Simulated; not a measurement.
## Run report: Si$_{2}$NH$_{6}$, single-point calculation

The run: single-point calculation of Si$_{2}$NH$_{6}$, multiplicity 2, SMILES [SiH2]N[SiH3]. Method and program: wB97M-V/def2-TZVP, UKS.

The geometry was optimised with B3LYP/def2-SVP.

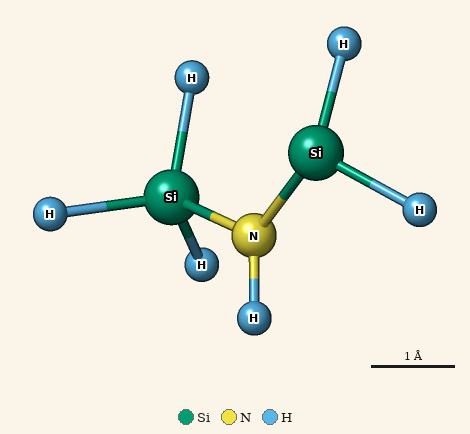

**Figure 1.** The structure (ball-and-stick view, seen at an oblique angle).

**Input file**
```yaml
crystal:
  periodic: [false, false, false]
  atoms:
    - {symbol: Si, position_ang: [-1.225129, 0.988550, -0.928485]}
    - {symbol: N, position_ang: [0.226301, 0.600461, -0.024754]}
    - {symbol: Si, position_ang: [0.629236, -0.839496, 0.889884]}
    - {symbol: H, position_ang: [-1.772480, -0.295533, -1.472762]}
    - {symbol: H, position_ang: [-0.852423, 1.911446, -2.053611]}
    - {symbol: H, position_ang: [0.845103, 1.396195, 0.130979]}
    - {symbol: H, position_ang: [2.058830, -1.206230, 0.664002]}
    - {symbol: H, position_ang: [-0.260434, -1.934084, 0.414857]}
    - {symbol: H, position_ang: [0.439395, -0.667609, 2.362988]}
basis:
  gaussian:
    orbitals: def2-TZVP
magnetization:
  spin_polarized: true
  initial_magnetization: 1
hamiltonian:
  xc: {name: wB97M-V}
```

Hardware: 1 thread of Arm Neoverse V1, 24 GiB of memory available, shared host.

Launched with:
```bash
dft run job.yaml --threads 1 --pin off --max-ram 3480MiB --events-out events.jsonl --progress --plain --runs-dir runs
```

**What the program printed**
```
Functional definition: wB97M-V
  name "wB97M-V"
  parameter omega = 0.3/bohr
  parameter cx = 0.15
  parameter cx01 = 1.007
  parameter cx10 = 0.259
  parameter css00 = 0.443
  parameter css04 = -1.437
  parameter css10 = -4.535
  parameter css20 = -3.390
  parameter css43 = 4.278
  parameter cos00 = 1.000
  parameter cos10 = 1.358
  parameter cos20 = 2.924
  parameter cos21 = -8.812
  parameter cos60 = -1.390
  parameter cos61 = 9.142
  parameter b = 6.0
  parameter c = 0.01
  gx(w, u) = 1 - cx + cx01*u + cx10*w
  gss(w, u) = css00 + css04*u^4 + css10*w + css20*w^2 + css43*w^4*u^3
  gos(w, u) = cos00 + cos10*w + (cos20 + cos21*u)*w^2 + (cos60 + cos61*u)*w^6
  exchange = spin_sum(e_x_unif_sr(omega)*gx(b97_w, b97_u_x)) + cx*exact_x_sr(omega) + exact_x_lr(omega)
  correlation = spin_sum(e_c_pw_mod_same_spin*gss(b97_w, b97_u_same))
      + integral(e_c_pw_mod_opposite_spin*gos(b97_w_opposite, b97_u_opposite)) + vv10(b, c)
923 factors; their error is unknown
260 factors; integrals over basis functions are off by at most 1.4e-5 eV
mean field evaluation 1: about -17337.0904 eV, gradient 3.4e1 eV
mean field evaluation 2: about -17335.5778 eV, gradient 3.8e1 eV
mean field evaluation 4: about -17341.5014 eV, gradient 4.5e-1 eV
mean field evaluation 8: about -17341.5507 eV, gradient 1.3e-1 eV
mean field evaluation 16: about -17341.5510 eV, gradient 1.3e-4 eV
mean field -17341.55095125 eV, -637.2902429330 hartree, gradient 4.9e-5 eV, S^2 0.751647; 0 other end points of the search recorded, 0 dependent functions left out
reference -17341.55100413 eV, -637.2902448764 hartree; 21, 20 occupied and 120, 121 virtual orbitals, 923 factors
Total energy: -17341.55100413 eV, -637.2902448764 hartree
```

**Summary**

- outcome: converged
- total energy: −637.290245 hartree
- basis functions: 141
- ⟨S²⟩: 0.752
- SCF solution under orbital rotations: stable
- wall time: 29 s
- peak memory: 0.5 GiB
